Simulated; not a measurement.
# What La3AlC (Pm-3m) distorts into

Wanted: the energy along a soft mode of La3AlC (Pm-3m) and the structure at the end.

Program: an electronic-structure code. Level of theory: DFT PBEsol, scalar-relativistic, plane waves, PAW; PAW set soft_1. Results are calculated unless marked as measured.

**1. The starting structure**

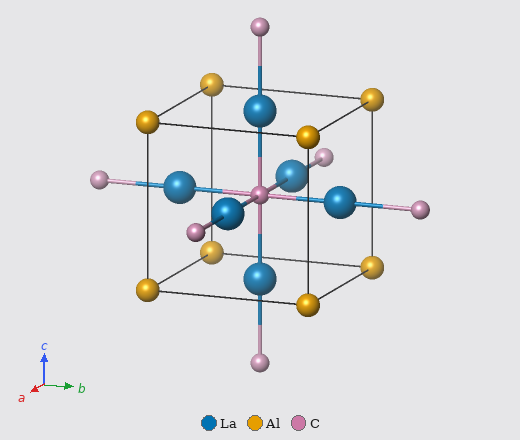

The cell as given, slightly off an axis (lanthanum blue, aluminium orange, carbon pink). Some periodic images of atoms are drawn too.

**2. The dispersion**

The cell comes from relaxations at this level that are not shown. Stability and thermal properties need the whole zone. Linear response on a 2×2×2 q mesh gives force constants as far as a supercell of that size would.

Input file input.yaml:

```yaml
crystal:
  lattice:
    - [5.1318379723, 0.0, 0.0]
    - [0.0, 5.1318379723, 0.0]
    - [0.0, 0.0, 5.1318379723]
  atoms:
    - { symbol: La, position: [0.5, 0.5, 0.0] }
    - { symbol: La, position: [0.5, 0.0, 0.5] }
    - { symbol: La, position: [0.0, 0.5, 0.5] }
    - { symbol: Al, position: [0.0, 0.0, 0.0] }
    - { symbol: C, position: [0.5, 0.5, 0.5] }
kpoints:
  mp_grid: { grid: [8, 8, 8] }
hamiltonian:
  xc: pbesol
  pseudopotentials: { kind: paw, paw: { folder: soft_1 }, xc_functional: pbe }
scf:
  occupations: { method: methfessel_paxton, width: 0.2 }
output:
  eigenvalues: true
phonons:
  method: dfpt
  qmesh: [2, 2, 2]
  temperatures: { t_max: 1000, t_step: 50 }
  qpath:
    path:
      - [[0.0, 0.0, 0.0], [0.0, 0.5, 0.0], [0.5, 0.5, 0.0], [0.0, 0.0, 0.0], [0.5, 0.5, 0.5], [0.0, 0.5, 0.0]]
      - [[0.5, 0.5, 0.5], [0.5, 0.5, 0.0]]
    npoints: 10
```

The run is started by

```sh
$ dft run input.yaml --threads 4 --pin off --max-ram 10240MiB --backend cpu --events-out ev --progress --plain --runs-dir out
```

Numbers of over 12 decimals in the logs are rounded to 6 here.

Log:

```text
Engine: dft, aarch64-unknown-linux-gnu
Pseudopotentials: kind: paw
Pseudopotential: La, paw, valence charge 11, recommended cutoff 420 eV (normal), soft_1/La.paw
Pseudopotential: Al, paw, valence charge 3, recommended cutoff 420 eV (normal), soft_1/Al.paw
Pseudopotential: C, paw, valence charge 4, recommended cutoff 420 eV (normal), soft_1/C.paw
Functional definition: PBEsol
  exchange = pbesol_x
  correlation = pbesol_c
Crystal: 5 atoms, lattice volume = 135.151 Å³
Basis set: ecut = 420 eV, 2601 PW (Γ), exchange–correlation on 72×72×72 points (8 copies of the dense FFT grid, shifted against one another)
Bands: 25, of which v1, the nominal top of the filled ones, is band 20 counted from 1 (19 counted from 0)
Symmetry: 48 space group operations
k-points: 35 of 512
Non-local potential: La, projectors of the file, l = 0: 3, l = 1: 2, l = 2: 2, l = 3: 3
Non-local potential: Al, projectors of the file, l = 0: 2, l = 1: 2, l = 2: 1
Non-local potential: C, projectors of the file, l = 0: 2, l = 1: 2, l = 2: 1
PAW form: soft (Blöchl's): semilocal exchange-correlation on the pseudo side does not see the compensation charge
PAW frozen core: La, regenerated for the run's functional, and the local potential with it (the file was generated under x = pbe(κ = 0.804, μ = 0.219515), c = pbe(β = 0.066725))
PAW frozen core: Al, regenerated for the run's functional, and the local potential with it (the file was generated under x = pbe(κ = 0.804, μ = 0.219515), c = pbe(β = 0.066725))
PAW frozen core: C, regenerated for the run's functional, and the local potential with it (the file was generated under x = pbe(κ = 0.804, μ = 0.219515), c = pbe(β = 0.066725))
PAW one-centre angular grid: La, 590 points (default); XC on 64 Gauss nodes
PAW one-centre angular grid: Al, 110 points (default); XC on 64 Gauss nodes
PAW one-centre angular grid: C, 110 points (default); XC on 64 Gauss nodes
Initial density: superposition of atomic densities (chi_scale 0.1, normalization cell, long waves kept (reshape's long-wave potential 0.00 eV rms))
Initial wavefunctions: pseudopotential atomic-orbital guess
Functional: x = pbesol(κ = 0.804, μ = 0.123457), c = pbesol(β = 0.046)
SCF iter   1: F=—  HF=-19257.926140 eV  |F-HF|=—  |Δ(HF+E_count)|=         —  Δρ=4.44e-2  dr2=7.86e0  ethr=3.10e-3  ⟨swp⟩=5.0  Hψ=4090  notcnv=0
preconditioner: auto → Kerker (q_TF=auto, 2.227 Å⁻¹)  [metal: Δε(μ)=0.013 eV  Ē_g=10.992 eV  σ=0.200 eV  W_gap=0.06  n_scr=26 (ndim 8)  ℏωp=18.6 eV  f_vac=0.000  D(μ)=4.64/eV (n_scr^D=32)]
SCF iter   2: F=—  HF=-19256.622729 eV  |F-HF|=—  |Δ(HF+E_count)|=    1.30e0  S|Δr|=    0.00e0  Δρ=1.77e-2  dr2=6.38e-1  ethr=3.10e-3  ⟨swp⟩=5.2  Hψ=6522  notcnv=0
automatic band count: the SCF goes on with 30 bands, as 25 were too few: they end inside the smearing window of the response
SCF iter   3: F=—  HF=-19256.492504 eV  |F-HF|=—  |Δ(HF+E_count)|=   1.30e-1  S|Δr|=    0.00e0  Δρ=9.38e-3  dr2=2.01e-1  ethr=1.59e-3  ⟨swp⟩=1.1  Hψ=1336  notcnv=0
SCF iter   4: F=—  HF=-19256.443777 eV  |F-HF|=—  |Δ(HF+E_count)|=   4.87e-2  S|Δr|=    0.00e0  Δρ=1.64e-3  dr2=5.53e-3  ethr=5.03e-4  ⟨swp⟩=2.3  Hψ=1452  notcnv=0
SCF iter   5: F=—  HF=-19256.443562 eV  |F-HF|=—  |Δ(HF+E_count)|=   2.15e-4  S|Δr|=    0.00e0  Δρ=6.38e-4  dr2=1.57e-3  ethr=1.38e-5  ⟨swp⟩=2.0  Hψ=1654  notcnv=0  defer=93
SCF iter   6: F=—  HF=-19256.443360 eV  |F-HF|=—  |Δ(HF+E_count)|=   2.01e-4  S|Δr|=    0.00e0  Δρ=1.13e-4  dr2=2.33e-5  ethr=3.93e-6  ⟨swp⟩=2.0  Hψ=1149  notcnv=0  defer=93
SCF iter   7: F=—  HF=-19256.443355 eV  |F-HF|=—  |Δ(HF+E_count)|=   5.14e-6  S|Δr|=    0.00e0  Δρ=2.92e-5  dr2=1.39e-6  ethr=5.83e-8  ⟨swp⟩=2.1  Hψ=1625  notcnv=0  defer=93
SCF iter   8: F=—  HF=-19256.443355 eV  |F-HF|=—  |Δ(HF+E_count)|=   3.58e-7  S|Δr|=    0.00e0  Δρ=7.85e-6  dr2=1.31e-7  ethr=3.48e-9  ⟨swp⟩=2.3  Hψ=1214  notcnv=0  defer=97
SCF iter   9: F=—  HF=-19256.443355 eV  |F-HF|=—  |Δ(HF+E_count)|=   1.33e-8  S|Δr|=    0.00e0  Δρ=1.52e-6  dr2=5.21e-9  ethr=3.28e-10  ⟨swp⟩=2.1  Hψ=1108  notcnv=0  defer=97
SCF iter  10: F=—  HF=-19256.443355 eV  |F-HF|=—  |Δ(HF+E_count)|=   1.01e-9  S|Δr|=    0.00e0  Δρ=2.21e-7  dr2=6.40e-11  ethr=1.30e-11  ⟨swp⟩=2.5  Hψ=1560  notcnv=0  defer=97
SCF iter  11: F=-19256.443355 eV  HF=-19256.443355 eV  |F-HF|=3.64e-12  |Δ(HF+E_count)|=  7.28e-12  S|Δr|=    0.00e0  Δρ=3.88e-8  dr2=1.93e-12  ethr=1.00e-12  ⟨swp⟩=17.4  Hψ=7065  notcnv=0
SCF 1 converged in 11 iterations: F = -19256.443355 eV  dr2 = 1.93e-12
  greatest PAW one-centre occupation: 0.971 electrons in one spin orbital (limit 2), on the La atom at site 0 (counted from 0), in its partial waves of l = 0
Initial density: read from a saved state, or passed on in memory by an earlier SCF of this step, an earlier step, the calling program or the single point that the run made first
iter 1 solved again at ethr=7.75e-8 eV; its pass at ethr=3.10e-3 eV (dr2=3.10e-5 eV) is discarded
SCF iter   1: F=—  HF=-19256.443356 eV  |F-HF|=—  |Δ(HF+E_count)|=         —  Δρ=4.41e-7  dr2=9.44e-11  ethr=7.75e-8  ⟨swp⟩=5.4  Hψ=7425  notcnv=0
eigensolver tolerance schedule: the retry pair's looser diagonalisation over-reported the residual by 328187.28 of it (diagonalisation noise at an unbounded share of the residual, at the tolerance the schedule requests for it); recorded, not acted on — ethr = c·dr2/N_el stays at c = 1.0e-1
preconditioner: auto → Kerker (q_TF=auto, 2.227 Å⁻¹)  [metal: Δε(μ)=0.021 eV  Ē_g=10.778 eV  σ=0.200 eV  W_gap=0.09  n_scr=26 (ndim 8)  ℏωp=18.6 eV  f_vac=0.000  D(μ)=4.38/eV (n_scr^D=26)]
SCF iter   2: F=—  HF=-19256.443355 eV  |F-HF|=—  |Δ(HF+E_count)|=   1.08e-6  S|Δr|=    0.00e0  Δρ=2.02e-7  dr2=1.54e-11  ethr=1.00e-12  ⟨swp⟩=4.0  Hψ=3013  notcnv=0
SCF iter   3: F=—  HF=-19256.443355 eV  |F-HF|=—  |Δ(HF+E_count)|=  1.09e-11  S|Δr|=    0.00e0  Δρ=1.43e-7  dr2=8.02e-12  ethr=1.00e-12  ⟨swp⟩=2.6  Hψ=1867  notcnv=0
SCF iter   4: F=-19256.443355 eV  HF=-19256.443355 eV  |F-HF|=7.28e-12  |Δ(HF+E_count)|=  7.28e-12  S|Δr|=    0.00e0  Δρ=6.55e-8  dr2=1.99e-12  ethr=1.00e-12  ⟨swp⟩=2.0  Hψ=1721  notcnv=0
SCF 2 converged in 4 iterations: F = -19256.443355 eV  dr2 = 1.99e-12
  greatest PAW one-centre occupation: 0.971 electrons in one spin orbital (limit 2), on the La atom at site 2 (counted from 0), in its partial waves of l = 0
phonons: the bands overlap, so this run is a metal and interpolates without the dipole-dipole term. If the crystal is really an insulator or semiconductor, its LO-TO splitting is missing
NSCF: frozen V_eff on 35 k-points
WARN: eigensolver did not converge in 12 slots of this pass, the one above among them; of largest residual over every band (k=14): 1 band(s) unlocked (lowest unlocked band 29, counted from 0; max residual 1.38e-2 eV among the unlocked bands, 1.38e-2 eV over every band); of lowest unlocked band (k=1): band 29
NSCF: frozen V_eff on 125 k-points
DFPT response loops at q = (0, 0, 0) (fractional): preconditioner auto → Kerker (q_TF=auto, 2.227 Å⁻¹) (partly filled bands, converged f_vac=0.000); β = 1.00, the filter's whole step (`scf.mixing.beta` (0.50) is not read by the response loops under this deck's `scf.mixing.preconditioner`; to damp them name `kerker` or `kerker_dos`, under which they read `scf.mixing.beta`, and type it under 1.00, their step now; both keys bind the ground state too); Broyden in place of MSR1
NSCF: frozen V_eff on 250 k-points
DFPT response loops at q = (0, 0, -0.5) (fractional): mixed as the last ones told, above
NSCF: frozen V_eff on 250 k-points
DFPT response loops at q = (0, -0.5, -0.5) (fractional): mixed as the last ones told, above
NSCF: frozen V_eff on 250 k-points
DFPT response loops at q = (-0.5, -0.5, -0.5) (fractional): mixed as the last ones told, above
SCF converged after 11 iterations
Stability not checked: this state was not tested for a lower state beside it, because cold or Methfessel-Paxton smearing, or corrected tetrahedra, fill the levels in a way that the test cannot read (fill_not_monotonic; see scf.lower_state_search)
Free energy (F): -19256.443355 eV
Harris-Foulkes:  -19256.443355 eV  (|F-HF|=3.64e-12)
Internal energy: -19256.438816 eV  (E = F + TS)
E sigma→0 (E₀):  -19256.442220 eV
Entropy (-TS):   -0.004539 eV (-0.908 meV/atom)
Fermi energy:    9.856791 eV
--- Per-component energies (eV) ---
  E_band       = -123.482704
  E_kinetic    = 663.653759
  E_local      = -1290.106209  (includes V_loc(G=0)·N_el)
  E_nonlocal   = 301.737156
  E_hartree    = 477.540422
  E_xc         = -508.206777
  E_vxc        = -519.310898  (∫ρ·V_xc dr)
  E_paw        = -16539.429849  (= ΣΔE_a)
  E_vpaw       = -234.537363  (= ΣTr[D̂ρ^β])
  E_aug_tail   = 0.000009  (compensation charges beyond the density's cutoff)
  E_ewald      = -2362.174674
  E_core_change = 0.547348  (= ΣΔE_core)
  E_smearing   = -0.004539  (= −TS)
  E_closure    = 0.000000  (closes the sum)
  Σ components = -19256.443355   (vs F -19256.443355, Δ=0.00e0)
--- Band table (eV; the first three rows and the last of 35) ---
  k-point 0: bands = [... 16 lower, 9.2980, 9.2980, 9.2980, 9.9927, 9.9927, 9.9927, 10.9090, 10.9090, ... 6 higher]
  k-point 1: bands = [... 16 lower, 9.2863, 9.3076, 9.3433, 9.6201, 10.0299, 10.0299, 10.8040, 10.8829, ... 6 higher]
  k-point 2: bands = [... 16 lower, 9.2938, 9.2938, 9.4666, 9.7273, 9.9539, 9.9539, 10.8419, 11.0449, ... 6 higher]
  k-point 34: bands = [... 16 lower, 6.7167, 10.3203, 10.3203, 10.3203, 11.0799, 11.0799, 11.0799, 11.6517, ... 6 higher]
--- Phonons (Γ-DFPT): 4 representative perturbations + reference (Σ response iterations 13) ---
  ASR residual: 3.921e-5 → 0.000e0 eV/Å²; symmetrization residual: 1.066e-6 eV/Å²
  ASR residual per site (eV/Å²): 3.92e-5 3.92e-5 3.92e-5 5.14e-6 1.59e-5
  Γ frequencies (cm⁻¹): -168.67 -168.67 -168.67 -49.49 -49.49 -49.49 0.00 0.00 0.00 122.77 122.77 122.77 137.78 137.78 137.78
--- Phonons (arbitrary-q DFPT): 4 irreducible q on the 2×2×2 mesh ---
  q = [0.0000, 0.0000, 0.0000] (star 1, of the zone-centre solve; hermiticity 3.31e-7, symmetrization 8.41e-13): -168.67 -168.67 -168.67 -49.49 -49.49 -49.49 -0.00 -0.00 0.00 122.77 122.77 122.77 137.78 137.78 137.78
  q = [0.0000, 0.0000, -0.5000] (star 3, 9 solved perturbations in 975 linear systems a pass and spin channel, the states on 125 of 512 k-point pairs; hermiticity 2.02e-7, symmetrization 7.98e-9): -117.09 -117.09 54.51 59.74 59.74 61.58 61.58 84.81 129.40 139.35 139.35 140.08 140.08 163.75 382.08
  q = [0.0000, -0.5000, -0.5000] (star 3, 9 solved perturbations in 975 linear systems a pass and spin channel, the states on 125 of 512 k-point pairs; hermiticity 1.18e-7, symmetrization 7.01e-9): 7.78 63.74 63.74 66.73 66.73 94.04 103.58 113.95 149.11 149.53 149.53 157.15 255.06 379.23 379.23
  q = [-0.5000, -0.5000, -0.5000] (star 1, 4 solved perturbations in 350 linear systems a pass and spin channel, the states on 125 of 512 k-point pairs; hermiticity 4.84e-8, symmetrization 5.49e-9): -25.09 -25.09 -25.09 93.66 93.66 93.66 117.65 117.65 126.72 126.72 126.72 188.41 391.17 391.17 391.17
  sum rule: each row above includes the acoustic sum rule's correction from the zone centre's row sums; it moved no ω² by more than (0.60 cm⁻¹)²
  mesh force constants: q→R imaginary residual 2.95e-18; ASR residual 3.921e-5 → 0.000e0 eV/Å²; symmetrization residual 3.553e-15 eV/Å²
  interpolated dispersion: 62 rows × 15 modes
  density of states and harmonic sums: on the 12×12×12 q-mesh, interpolated from the force constants of a 2×2×2 supercell (no non-analytic term)
  largest difference from the sums on the solved wave vectors: F 2.99e-1 eV, S 3.99e-4 and C_V 1.02e-4 eV/K
  zero-point energy: 0.114862 eV/cell   skipped modes (ω ≤ 0): 125, of them read as no rigid motion or as one in doubt: 122 (1.089e0 modes/cell left out, lowest -168.67 cm⁻¹)   left out of the sums: 7.27e-2 of the cell's modes: C_V's classical limit lies that fraction below 3 k_B per atom; for a crystal, a wire or a layer, F and S can be off by more, and a phonons.interpolated_qmesh denser along its periods is the remedy for the sampling
```

Wall time 5.5 min (4 threads of Arm Neoverse V2, shared host); peak memory 1.7 GiB.

The column dr2 measures how far the density is from self-consistency, as an energy; F and HF (Harris–Foulkes) agree once it is small.

This step gave:

| Property | Result |
| --- | --- |
| volume per atom | 27.03 Å³ |
| gap on the k-mesh | 0 eV |
| sum-rule residual before enforcement | 3.92e-5 eV/Å² |
| lowest frequency on the path | -168.7 cm⁻¹ |
| point group | m-3m |
| highest frequency on the path or at a solved wavevector | 391.2 cm⁻¹ |
| highest optical mode at the zone centre (no LO-TO term) | 137.8 cm⁻¹ |
| lowest optical zone-centre mode | -168.7 cm⁻¹ |
| lowest mode on the q mesh (acoustic modes at Γ apart) | -168.7 cm⁻¹ |

Frequencies (cm⁻¹) solved at each irreducible wavevector; negative means imaginary. Frequencies by wavevector, by row:

| q in reciprocal lattice units | star | mode 1 | mode 2 | mode 3 | mode 4 | mode 13 | mode 14 | mode 15 |
| --- | --- | --- | --- | --- | --- | --- | --- | --- |
| 0 0 0 | 1 | -168.7 | -168.7 | -168.7 | -49.5 | 137.8 | 137.8 | 137.8 |
| 0 0 -0.5 | 3 | -117.1 | -117.1 | 54.5 | 59.7 | 140.1 | 163.8 | 382.1 |
| 0 -0.5 -0.5 | 3 | 7.8 | 63.7 | 63.7 | 66.7 | 255.1 | 379.2 | 379.2 |
| -0.5 -0.5 -0.5 | 1 | -25.1 | -25.1 | -25.1 | 93.7 | 391.2 | 391.2 | 391.2 |

Interpolated from a 2×2×2 q mesh. The phonon branches at the labelled points (cm⁻¹):

| point | branch 1 | branch 2 | branch 3 | branch 4 | branch 12 | branch 13 | branch 14 | branch 15 |
| --- | --- | --- | --- | --- | --- | --- | --- | --- |
| Γ | -169 | -169 | -169 | -50 | 123 | 138 | 138 | 138 |
| X | -117 | -117 | 54 | 60 | 140 | 140 | 164 | 382 |
| M | 8 | 64 | 64 | 67 | 157 | 255 | 379 | 379 |
| Γ | -169 | -169 | -169 | -50 | 123 | 138 | 138 | 138 |
| R | -25 | -25 | -25 | 94 | 188 | 391 | 391 | 391 |
| X | -117 | -117 | 54 | 60 | 140 | 140 | 164 | 382 |
| jump to R | -25 | -25 | -25 | 94 | 188 | 391 | 391 | 391 |
| M | 8 | 64 | 64 | 67 | 157 | 255 | 379 | 379 |

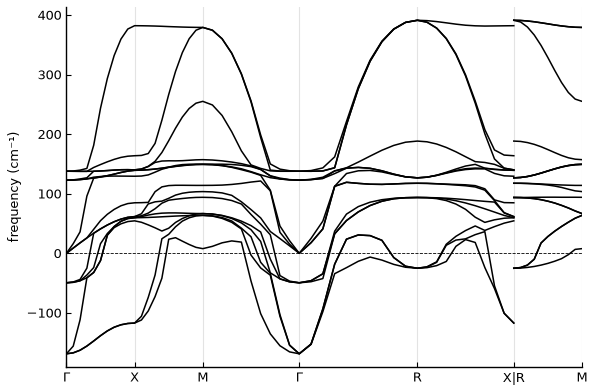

Phonon branches along the path.

Symmetry leaves 4 wavevectors to solve. The lowest mode among them, the acoustic zeros apart, lies at Γ and is imaginary, 168.7i cm⁻¹, so the energy falls along it.

**3. The mode frozen in, largest atomic shift 0 Å**

The mode followed lies at Γ with frequency 168.7i cm⁻¹ and is 3-fold degenerate, the softest among the wavevectors solved. At small amplitude the distorted cell has space group no. 38 by a symmetry search on the positions. The undistorted cell that holds it gives the zero of energy on the same k mesh.

input.yaml, the sections that differ from step 2:

```yaml
output:
  forces: true
  stress: true
  eigenvalues: true
# crystal, kpoints, hamiltonian, scf: as in step 2
# phonons: removed
```

Log:

```text
[...]
Crystal: 5 atoms, lattice volume = 135.151 Å³
Basis set: ecut = 420 eV, 2601 PW (Γ), exchange–correlation on 72×72×72 points (8 copies of the dense FFT grid, shifted against one another)
Bands: 25, of which v1, the nominal top of the filled ones, is band 20 counted from 1 (19 counted from 0)
Symmetry: 48 space group operations
[...]
k-points: 35 of 512
[...]
k-point 0: bands = [... 16 lower, 9.2980, 9.2980, 9.2980, 9.9928, 9.9928, 9.9928, 10.9090, 10.9090, ... 1 higher]
  k-point 1: bands = [... 16 lower, 9.2863, 9.3076, 9.3433, 9.6202, 10.0299, 10.0299, 10.8040, 10.8829, ... 1 higher]
  k-point 2: bands = [... 16 lower, 9.2938, 9.2938, 9.4666, 9.7273, 9.9539, 9.9539, 10.8419, 11.0449, ... 1 higher]
  k-point 34: bands = [... 16 lower, 6.7167, 10.3203, 10.3203, 10.3203, 11.0799, 11.0799, 11.0799, 11.6517, ... 1 higher]
[key lines of the parts left out:]
SCF converged after 9 iterations
Free energy (F): -19256.443355 eV
Fermi energy:    9.856795 eV
P = ⅓ Tr σ = -0.0001 GPa (-0.001 kbar)
```

Run time: 2.2 s. Hardware: 4 threads; peak memory 0.49 GiB.

Numbers from this step:

```
pressure                         : -6.43e-5 GPa
energy from the undistorted cell : 0 meV/atom
```

The run ends at a pressure of 0.00 GPa.

**4. The mode frozen in, largest atomic shift 0.14 Å**

The atoms are moved along the unstable eigenvector, the largest shift by 0.14 Å, with the cell fixed.

input.yaml, the sections that differ from step 3:

```yaml
crystal:
  lattice:
    - [5.1318379723, 0.0, 0.0]
    - [0.0, 5.1318379723, 0.0]
    - [0.0, 0.0, 5.1318379723]
  atoms:
    - { symbol: La, position: [0.5, 0.4994417845, -0.0003446338] }
    - { symbol: La, position: [0.5, -0.0003446338, 0.4994417845] }
    - { symbol: La, position: [0.0, 0.4994417845, 0.4994417845] }
    - { symbol: Al, position: [0.0, -0.001065414, -0.001065414] }
    - { symbol: C, position: [0.5, 0.5192903498, 0.5192903498] }
output:
  forces: true
  stress: true
  eigenvalues: true
  write_density: true
  write_potential: true
  elf: true
  volumetric_format: npy
# kpoints, hamiltonian, scf: as in step 3
```

Log:

```text
[...]
Crystal: 5 atoms, lattice volume = 135.151 Å³
Basis set: ecut = 420 eV, 2601 PW (Γ), exchange–correlation on 72×72×72 points (8 copies of the dense FFT grid, shifted against one another)
Bands: 25, of which v1, the nominal top of the filled ones, is band 20 counted from 1 (19 counted from 0)
Symmetry: 4 space group operations
[...]
k-points: 105 of 512 (time reversal used)
[...]
k-point 0: bands = [... 16 lower, 9.1617, 9.1669, 9.2923, 9.9789, 10.1330, 10.1367, 10.9154, 10.9218, ... 1 higher]
  k-point 1: bands = [... 16 lower, 9.1026, 9.3150, 9.3400, 9.6980, 10.0918, 10.1452, 10.8127, 10.8993, ... 1 higher]
  k-point 2: bands = [... 16 lower, 9.1371, 9.2952, 9.4521, 9.7345, 9.9809, 10.0444, 10.8474, 11.0574, ... 1 higher]
  k-point 104: bands = [... 16 lower, 6.7376, 10.3307, 10.3349, 10.3363, 11.0487, 11.0728, 11.0775, 11.6375, ... 1 higher]
[key lines of the parts left out:]
SCF converged after 9 iterations
Free energy (F): -19256.450757 eV
Fermi energy:    9.895198 eV
P = ⅓ Tr σ = 0.0146 GPa (0.146 kbar)
```

Elapsed: 14 s, on 4 threads; peak memory 0.6 GiB.

This step gave:

```yaml
pressure: 0.01458 GPa
energy_from_the_undistorted_cell: -1.563 meV/atom
```

The energy, extrapolated to zero smearing, is -1.56 meV/atom against the undistorted cell.

The run ends at a pressure of 0.01 GPa, with forces up to 0.055 eV/Å.

**5. Energy along the mode, all amplitudes (two of the runs are shown above)**

An imaginary frequency means negative curvature, so the energy should fall and then rise again as anharmonic terms take over.

Numbers from this step:

* depth at the lowest point sampled: 1.563 meV/atom
* largest atomic shift at that point: 0.14 Å

Table of energy from the parent by largest atomic shift:

| largest atomic shift (Å) | energy from the parent (meV/atom) |
| --- | --- |
| 0.000 | 0 |
| 0.040 | -0.198 |
| 0.080 | -0.707 |
| 0.140 | -1.56 |
| 0.220 | -1.11 |
| 0.320 | 6.70 |

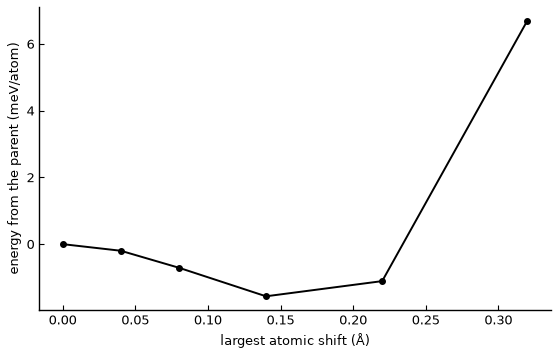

Energy from the parent, plotted against largest atomic shift.

Displacement at unit largest shift by atom:

| atom | x (Å) | y (Å) | z (Å) | size |
| --- | --- | --- | --- | --- |
| La1 | 0.000 | -0.020 | -0.013 | 0.024 |
| La2 | 0.000 | -0.013 | -0.020 | 0.024 |
| La3 | 0.000 | -0.020 | -0.020 | 0.028 |
| Al4 | 0.000 | -0.039 | -0.039 | 0.055 |
| C5 | 0.000 | 0.707 | 0.707 | 1.000 |

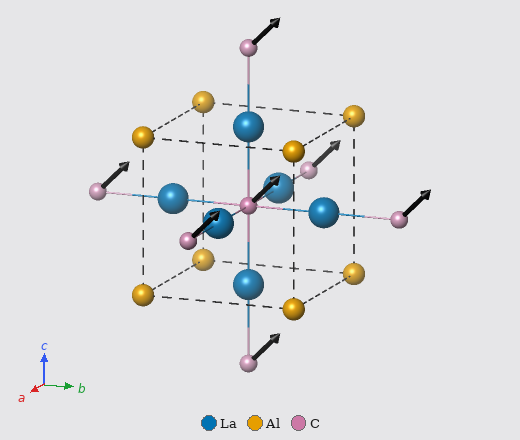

Displacement at unit largest shift as arrows, the longest 1.000 Å. Some periodic images of atoms are drawn too.

The lowest of the steps tried is at 0.14 Å, 1.56 meV/atom below the parent; the bottom of the well need not coincide with a step.

(Part 1 of 3 ends here.)

[Logs are printed without paths, hosts, clocks, repeated set-up lines and the standing remarks that a program may print on its own settings, such as how far it seeks lower states.]

[Hosts, paths, dates, database ids (printed as entryN), source tags and the programs' standing remarks are cut or masked in the printed files.]
